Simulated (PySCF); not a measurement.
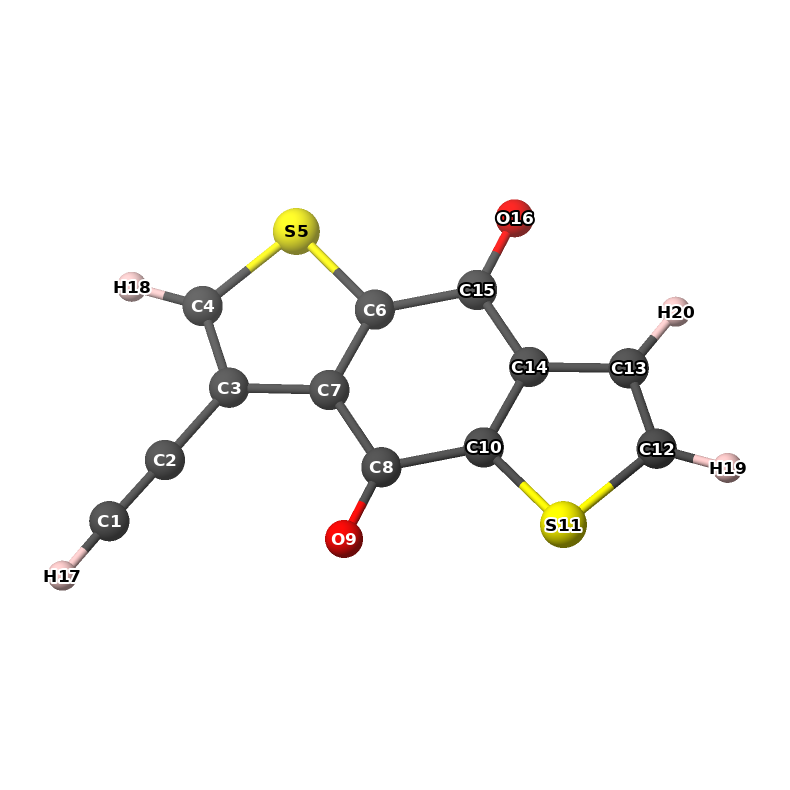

The geometry was computed by an optimisation with GFN2-xTB. No frequency run is at hand to confirm it as a minimum. Properties computed with delta-SCF UKS SCAN, pcX-2 on the ionised atom, pcseg-1 elsewhere, spin-free X2C (atomic blocks) (PySCF 2.14.0).

Give the core-electron binding energies (to vacuum; p and d levels without spin–orbit splitting) of C2 1s, S11 1s, S11 2p, O16 1s.

```json
{"atom": "C2", "level": "1s", "binding energy (eV)": "290.6"}
{"atom": "S11", "level": "1s", "binding energy (eV)": "2478.3"}
{"atom": "S11", "level": "2p", "binding energy (eV)": "170.7"}
{"atom": "O16", "level": "1s", "binding energy (eV)": "536.9"}
```

Timing: the PySCF run behind this (20 atoms in its input) took 3.7 min of wall time on one thread of Arm Neoverse N1, with a peak memory of 0.67 GiB. The host was shared, so the time is rough.
